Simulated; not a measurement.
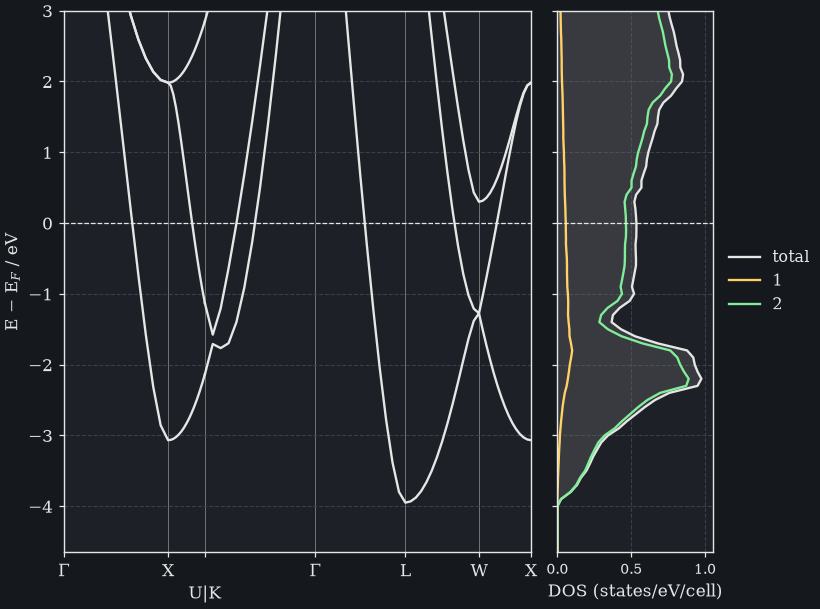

Band structure and density of states. Energies are counted from the Fermi level. The partial curves are projected on Löwdin-orthogonalised atomic shells.

System: Pb, space group Fm-3m, 1 atom in the cell, fcc type.

Method: DFT PBE, scalar-relativistic, plane waves, PAW, no spin polarisation, 14×14×14 k mesh, 600 eV cutoff.

> The numbered curves are projections. Which is which? The candidates: Pb 6p, Pb 6s.

1 is Pb 6s; 2 is Pb 6p.

> Does this material conduct, going by its bands?

A metal: 2 bands cross the Fermi level along this path.

Spin-orbit coupling is left out, which matters for Pb.

Run time: a run of the PBE single point behind this needed 11 s of wall time on 2 threads (processor not recorded). The program was a development build.
